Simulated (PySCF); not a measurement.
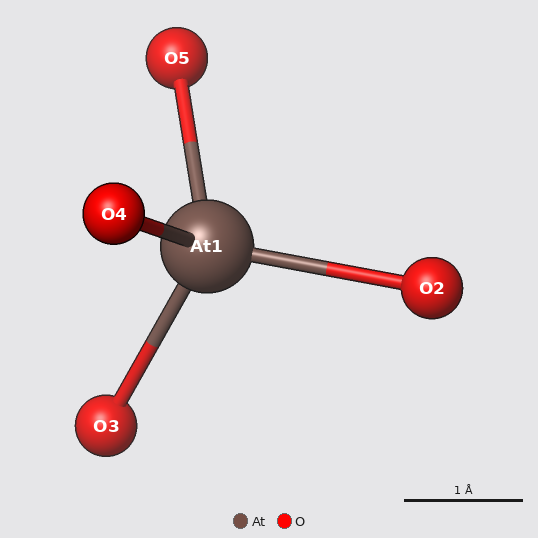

Atoms carry their numbers in the input. State: charge −1, singlet. Computed geometry: PBE0/def2-SVPD with core potentials optimisation.

Describe the coordination of atom 1.

At1 has 4 neighbours (O2 at 1.95, O3 at 1.95, O4 at 1.95, O5 at 1.95 Å); the arrangement is tetrahedral.

Time and hardware: the run behind this (5 atoms in its input) took 21 s (wall time) on 4 threads (processor not recorded).
